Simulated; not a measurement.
CH8BN: several calculations on one system

## 1. Relaxation

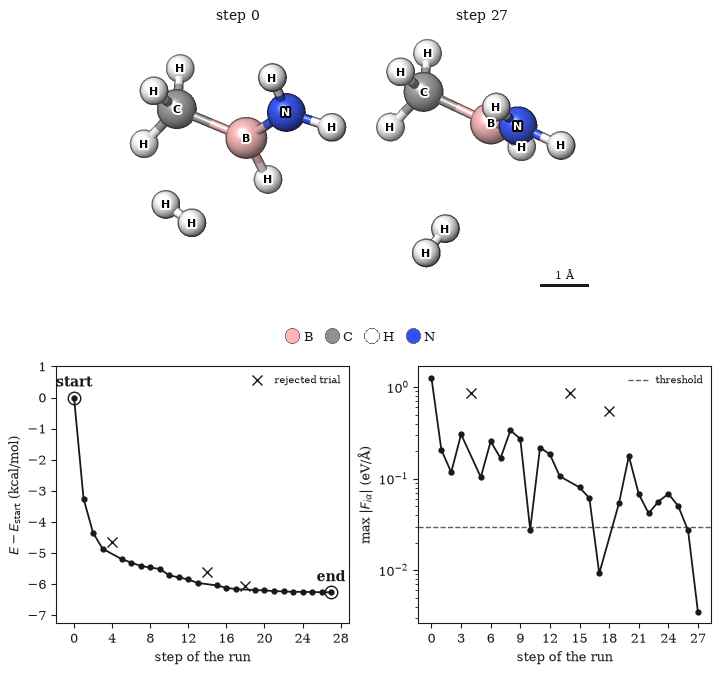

First and last geometry of a relaxation of CH8BN, with the history of the run. A ball-and-stick model, seen at a tilt.

The run was meant to prepare an end point of a later path (reaction) calculation, from a guessed geometry; whether the relaxed structure still is that end point isn't judged here.

All numbers below come from an electronic-structure code, RKS B3LYP-D4/6-31G*. Settings: no spin polarisation; force threshold 0.03 eV/Å; at most 50 steps.

**Read the history and describe the run.**

It converged. Over 24 accepted moves (27 points after the start) the energy falls by 6.26 kcal/mol. The largest force component goes from 1.3 to 0.0035 eV/Å. The line search rejected the trial steps at points 4, 14, 18 of the run, counted from 0. The forces were under the threshold at step 10 (counted from 0), but the run went on from there. The largest move after the best rigid fit is that of an H atom, 1.73 Å. By element the largest moves are H 1.73 Å, C 0.49 Å, B 0.45 Å, N 0.38 Å. Some distances before and after: H–H 0.707 → 0.744 Å, B–C 1.592 → 1.578 Å, B–H 1.197 → 1.201 Å. Among the angles between lasting bonds that change: B–C–H 112.7° → 110.4°. Among other motions, groups turn about B–C by about 35°.

## 2. Relaxation

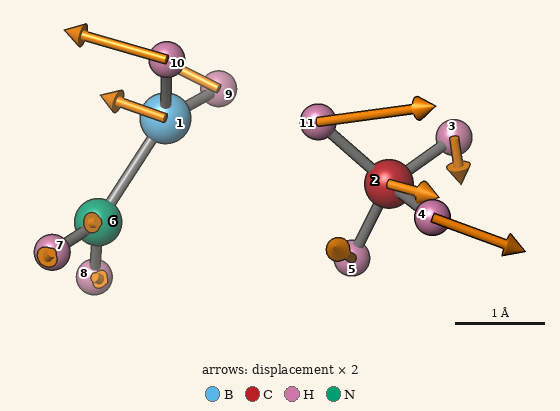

A relaxation of CH₈BN. The starting structure is drawn; orange arrows show the displacements, 2 times their true length. The two geometries are superimposed by the best rigid fit.

A ball-and-stick model, seen from a free direction.

The run was meant to prepare an end point of a later path (reaction) calculation, from a guessed geometry; whether the relaxed structure still is that end point isn't judged here.

These are results of RKS B3LYP-D4/6-31G* in the program, not measurements.

The input:
```yaml
crystal:
  periodic: [false, false, false]
  atoms:
    - { symbol: B, position_ang: [-0.014937, -0.441969, -0.50633] }
    - { symbol: C, position_ang: [-0.011741, -0.2504, 2.302509] }
    - { symbol: H, position_ang: [-0.990861, 0.155225, 2.573191] }
    - { symbol: H, position_ang: [0.470864, -0.660871, 3.195816] }
    - { symbol: H, position_ang: [0.610169, 0.545652, 1.889601] }
    - { symbol: "N", position_ang: [1.239849, 0.00969, -0.917896] }
    - { symbol: H, position_ang: [2.055691, -0.585048, -0.965774] }
    - { symbol: H, position_ang: [1.433793, 0.974547, -1.147824] }
    - { symbol: H, position_ang: [-0.932731, 0.325573, -0.460331] }
    - { symbol: H, position_ang: [-0.154262, -1.592581, -0.230541] }
    - { symbol: H, position_ang: [-0.141735, -1.051818, 1.560478] }
basis:
  gaussian: { orbitals: "6-31G*" }
hamiltonian:
  xc: b3lyp
  dispersion: d4
relax:
  f_tol: 0.03
  max_steps: 50
output:
  orbitals: {}
```

Run as
```bash
dft run input.yaml --threads 1 --pin off --max-ram 2048MiB --backend cpu --events-out ev --progress --plain --runs-dir out
```

**Which element moves most?**

Hydrogen: up to 0.79 Å, against 0.43 Å for boron.

**What did the optimiser do to the structure, and how much energy did it gain?**

The energy falls by 0.206 eV in 11 accepted moves (13 points after the start). The largest force component goes from 0.5 to 0.026 eV/Å. The line search rejected the trial steps at points 9, 11 of the run, counted from 0. The forces were under the threshold at step 5 (counted from 0), but the run went on from there. The largest move after the best rigid fit is that of H11, 0.79 Å. Largest moves by element: H 0.79 Å, B 0.43 Å, C 0.35 Å, N 0.15 Å. Among the contacts that change: C2–H11 1.100 → 1.094 Å, B1–H10 1.191 → 1.197 Å.

## 3. Path

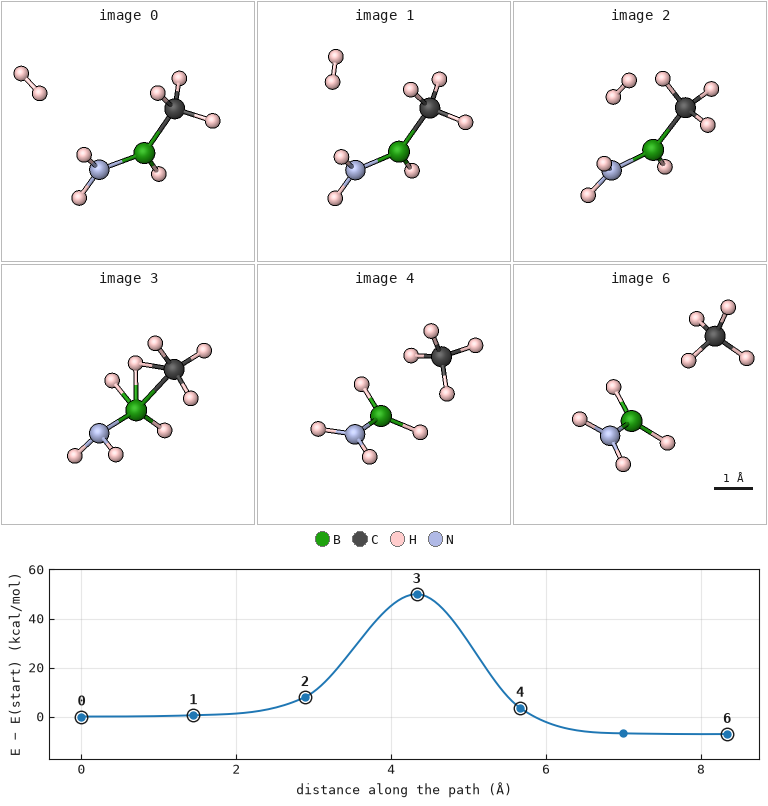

NEB run on CH8BN, made up at the start of CH$_{6}$BN and H$_{2}$. Images are numbered from 0 (start) to 6 (end). Style: ball-and-stick. Shown at a tilt.

Computed with an electronic-structure code, RKS B3LYP-D4/6-31G*. Run with 5 movable images; climbing image; force threshold 0.03 eV/Å; iteration limit 60; starting path through a guess of the saddle point.

Question: Describe the mechanism and the energy profile.

Answer: The energy climbs by 49.9 kcal/mol to image 3 and then falls by 57.1 kcal/mol, so the end point sits at −7.1 kcal/mol. Breaking: B–C (1.58 → 3.59 Å), H–H (0.74 → 3.20 Å). Forming: B–H (3.27 → 1.20 Å), C–H (4.42 → 1.09 Å). The band converged in 13 iterations. The largest component of the band force went from 30 to 0.023 eV/Å. The climbing image converged on the top of the path. Its vibrational analysis gives one imaginary mode (1186i cm⁻¹), as a transition state must have.

Limits of the set-up: the start holds two separate molecules, 2.8 Å apart at their closest, whose relative position is a soft coordinate.

Wall-clock times: B3LYP-D4/6-31G* relaxation (2 runs, 11 atoms), 25 to 51 s each; B3LYP-D4/6-31G* vibrational analysis, 83 s; B3LYP-D4/6-31G* path search (11 atoms), 1.9 min. They ran on one thread of Arm Neoverse V2. The times give a sense of scale, and aren't a controlled comparison. The hosts were shared with other jobs. The program was a development build.
